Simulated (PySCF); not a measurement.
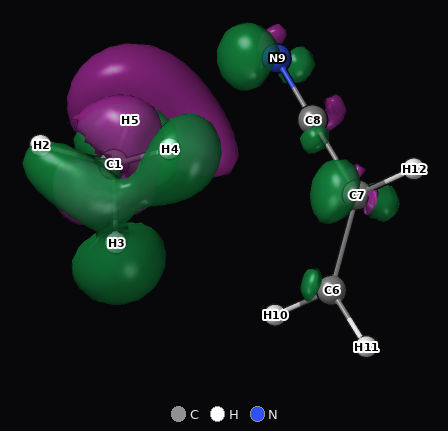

Figure. C₄H₇N, SMILES `C.C=CC#N`. Density of the complex less the densities of the two fragments at the same geometry, ±0.001 e/Å³ (green: gain, purple: loss). Fragment A: H4C (atoms 1–5); fragment B: H3C3N.

Method: B3LYP/cc-pVDZ; geometry: GFN2-xTB; program: PySCF.

Input

```python
import numpy as np
from pyscf import gto, scf, dft
from pyscf.scf import atom_ks, atom_hf
from scipy.linalg import block_diag
from pyscf.dispersion import dftd3

def solve(mol, dm0=None, hcore=None):
    mf = (dft.UKS if mol.spin else dft.RKS)(mol, xc='b3lyp')
    mf.grids.level = 3
    mf = mf.density_fit(auxbasis='def2-universal-jkfit')
    mf.conv_tol, mf.max_cycle = 1e-8, 80
    if hcore is not None:
        mf.get_hcore = lambda *args: hcore
    mf.kernel(dm0)
    if not mf.converged:
        mf = mf.newton().run(mf.mo_coeff, mf.mo_occ, max_cycle=30)
    assert mf.converged, 'SCF not converged'
    return mf

mol = gto.M(atom='''
C     -2.60220     0.12067     0.03369
H     -3.60264     0.50224    -0.12143
H     -2.43376    -0.72520    -0.62033
H     -2.49244    -0.19228     1.06402
H     -1.88162     0.89753    -0.18643
C      0.74516    -1.61872    -0.36511
C      0.96891    -0.62561     0.48726
C      1.00681     0.72535     0.08277
N      1.03782     1.82592    -0.23676
H      0.58150    -1.43487    -1.41429
H      0.71810    -2.64468    -0.03945
H      1.13400    -0.79437     1.54361
''', basis='cc-pvdz', charge=0, spin=0, verbose=4)
mol_a = gto.M(atom='''
C     -2.60220     0.12067     0.03369
H     -3.60264     0.50224    -0.12143
H     -2.43376    -0.72520    -0.62033
H     -2.49244    -0.19228     1.06402
H     -1.88162     0.89753    -0.18643
ghost-C      0.74516    -1.61872    -0.36511
ghost-C      0.96891    -0.62561     0.48726
ghost-C      1.00681     0.72535     0.08277
ghost-N      1.03782     1.82592    -0.23676
ghost-H      0.58150    -1.43487    -1.41429
ghost-H      0.71810    -2.64468    -0.03945
ghost-H      1.13400    -0.79437     1.54361
''', basis='cc-pvdz', charge=0, spin=0, verbose=4)
mol_b = gto.M(atom='''
ghost-C     -2.60220     0.12067     0.03369
ghost-H     -3.60264     0.50224    -0.12143
ghost-H     -2.43376    -0.72520    -0.62033
ghost-H     -2.49244    -0.19228     1.06402
ghost-H     -1.88162     0.89753    -0.18643
C      0.74516    -1.61872    -0.36511
C      0.96891    -0.62561     0.48726
C      1.00681     0.72535     0.08277
N      1.03782     1.82592    -0.23676
H      0.58150    -1.43487    -1.41429
H      0.71810    -2.64468    -0.03945
H      1.13400    -0.79437     1.54361
''', basis='cc-pvdz', charge=0, spin=0, verbose=4)
ab, a, b = solve(mol), solve(mol_a), solve(mol_b)
e_int = ab.e_tot - a.e_tot - b.e_tot
print('counterpoise-corrected interaction energy / kcal/mol', e_int * 627.5095)
def disp(atoms, charge):
    m = gto.M(atom=atoms, charge=charge, basis='sto-3g', spin=None, unit='Bohr', verbose=0)
    return dftd3.DFTD3Dispersion(m, xc='b3lyp', version='d3bj').get_dispersion()['energy']
e_disp = disp(mol._atom, mol.charge) - disp(mol._atom[:5], mol_a.charge) - disp(mol._atom[5:], mol_b.charge)
print('D3(BJ) part / kcal/mol', e_disp * 627.5095)
# spherically averaged free atoms, for the promolecule
atm = atom_ks.get_atm_nrks(mol, xc='b3lyp')
pro = block_diag(*[(atm[a[0]][2] * atm[a[0]][3]) @ atm[a[0]][2].T for a in mol._atom])
np.savez('result.npz', e_int=e_int, e_disp=e_disp, dm_a=a.make_rdm1(), dm_b=b.make_rdm1(), c=ab.mo_coeff, occ=ab.mo_occ, eps=ab.mo_energy, pro=pro, d=[f.dip_moment(verbose=0) for f in (ab, a, b)])
```

Command:

```sh
OMP_NUM_THREADS=1 python input.py
```

The run took 29 s on 1 thread of Arm Neoverse V1, with other jobs on the host, peak memory 0.49 GiB.

Partitions, critical points and surface values were worked out afterwards from this run's density.

Which way does charge flow?

Hirshfeld charges show almost no net transfer (under 0.005 e). By Hirshfeld charges, electrons gather most on H3 (−0.003 e) and leave H5 most (+0.006 e); 0.02 e is displaced in all, which induces a dipole of 0.07 D.

What is the interaction energy, and which contacts carry it?

The counterpoise-corrected interaction energy of the frozen fragments is +0.7 kcal/mol without dispersion correction and −1.0 kcal/mol with D3(BJ). The pair geometry is semi-empirical, not a minimum at this level. Contacts: H5···C8, C–H···C contact, 2.91 Å, ρ = 0.005 a.u. The pose is a local one from a semi-empirical search, not shown to be the most stable.
